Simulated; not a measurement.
# How the atoms sit in Zn₃CdTe₄

Zn₃CdTe₄ (space group P4̄3m, No. 215), a = 6.228 Å. Cell and atoms were relaxed with r²SCAN.

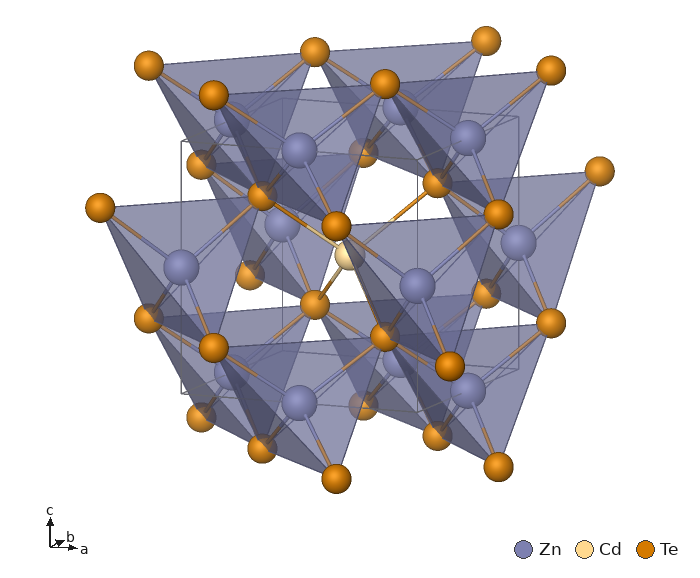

The Zn atoms sit inside the shaded polyhedra. Thin lines mark the conventional cell. Atoms beyond the cell are drawn where they complete the neighbours of those inside.

Around each Zn lie four Te, at the corners of a tetrahedron, 2.66 Å away. Around each Cd lie four Te, at the corners of a regular tetrahedron, 2.80 Å away. The ZnTe₄ tetrahedra share corners with one another. No two CdTe₄ tetrahedra have an atom in common. Each Te is bound to one Cd and three Zn. Taken together, the bonds run through the whole crystal in three dimensions.

With 1 formula unit in a cell of 241.6 Å³ the density is 5.63 g/cm³. This arrangement was built for the calculation; it isn't taken from a measured crystal.

Cost of the run (cell relaxation, r2SCAN, Zn3CdTe4, 8 atoms, k-mesh 4×4×4, cutoff 500 eV): 8.2 s of wall time on 8 threads of Intel Xeon Platinum 8581C at 2.30GHz (Emerald Rapids), shared host.
